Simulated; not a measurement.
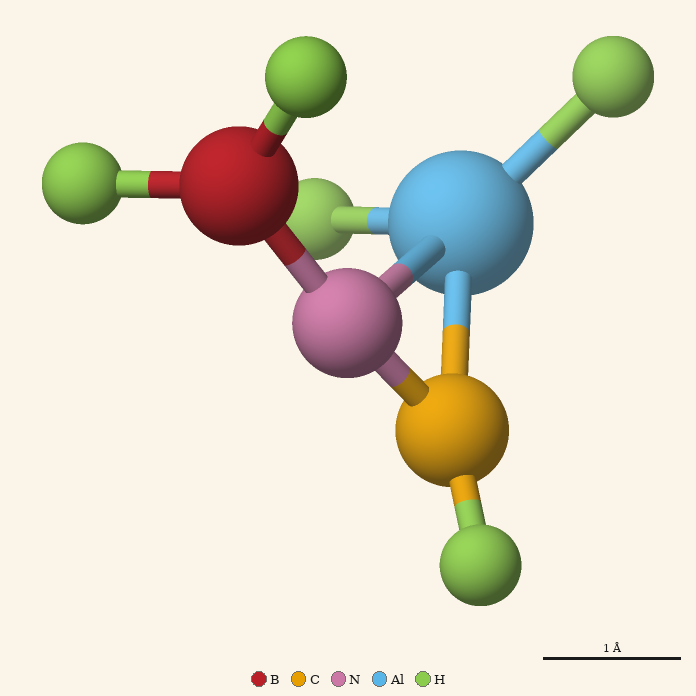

Ball-and-stick drawing of a structure. Every bond is drawn as one stick, whatever its order.

The computed structure is the end point of a PBE0-D4/def2-TZVP optimisation. No frequency run is at hand to confirm it as a minimum.

Question: Count the atoms of each element.

Answer: CH5AlBN, 9 atoms: 1 carbon, 5 hydrogen, 1 aluminium, 1 boron and 1 nitrogen.

Question: How many sets of symmetry-equivalent atoms are there?

Answer: 7: 1 B, 1 C, 1 N, 1 Al, 2 H, 1 H, 2 H.

Question: How many bonds of each kind are drawn?

Answer: 2 B–H, 2 Al–H, 1 C–N, 1 Al–N, 1 B–N, 1 C–H, 1 C–Al. Sticks follow a distance rule.

More results for the same structure follow; atom numbers are the same in all pictures, views and colours differ.

**Geometry**

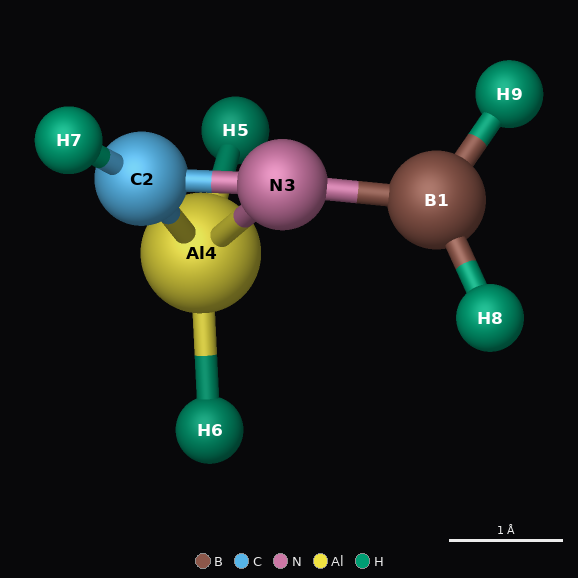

The atoms are numbered. No frequency run is at hand to confirm it as a minimum.

Give the bond lengths.

```csv
bond,length (Å)
B1–N3,1.373
B1–H8,1.195
B1–H9,1.195
C2–N3,1.259
C2–Al4,1.945
C2–H7,1.091
N3–Al4,2.131
Al4–H5,1.578
Al4–H6,1.578
```

**Electronic properties**

No frequency run is at hand to confirm it as a minimum. Method: RKS PBE0-D4/def2-TZVPP.

Computed properties:

- HOMO energy (Kohn–Sham orbital): −7.56 eV
- LUMO energy (Kohn–Sham orbital): −1.42 eV
- HOMO–LUMO gap: 6.14 eV
- dispersion correction: −13.5 kJ/mol

**Dipole moment**

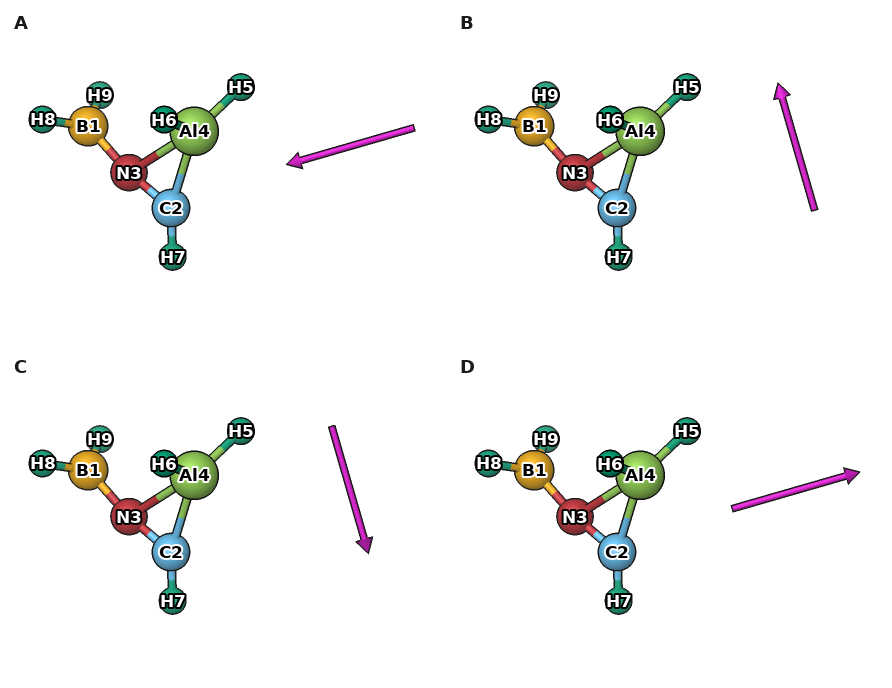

The same molecule four times, each with an arrow. No frequency run is at hand to confirm it as a minimum. Properties computed with RKS PBE0-D4/def2-TZVP.

Question: Which arrow points along the dipole moment, from the negative to the positive end?

Answer: C. The dipole moment is 1.81 D; it points from the side of H8, H9 to the side of H7 (the outermost atoms at the two ends).

**Charges**

The questions are on Mulliken charges. No frequency run is at hand to confirm it as a minimum. Properties computed with RKS PBE0-D4/def2-TZVP.

Question: Which atom carries the highest charge (most positive or least negative)?

Answer: Al4 (0.33 e).

Question: And the lowest?

Answer: C2 (−0.25 e).

Give the Mulliken charges atom by atom.

| atom | value (e) |
| --- | --- |
| B1 | −0.21 |
| C2 | −0.25 |
| N3 | 0.13 |
| Al4 | 0.33 |
| H5 | −0.10 |
| H6 | −0.10 |
| H7 | 0.15 |
| H8 | 0.03 |
| H9 | 0.03 |

Mulliken values depend strongly on the basis set and can even reverse the polarity of a bond.

Wall times with 9 atoms in the input: PBE0-D4/def2-TZVPP, 2.8 s; PBE0-D4/def2-TZVP, 35 s. They ran on 2 threads of Arm Neoverse V2. Launch command: `dft run in.yaml --threads 2 --pin off --events-out ev --progress --plain --max-ram 4352MiB`. Each time covers all that its run computed. The hosts were shared, so the times are rough. The program was a development build.
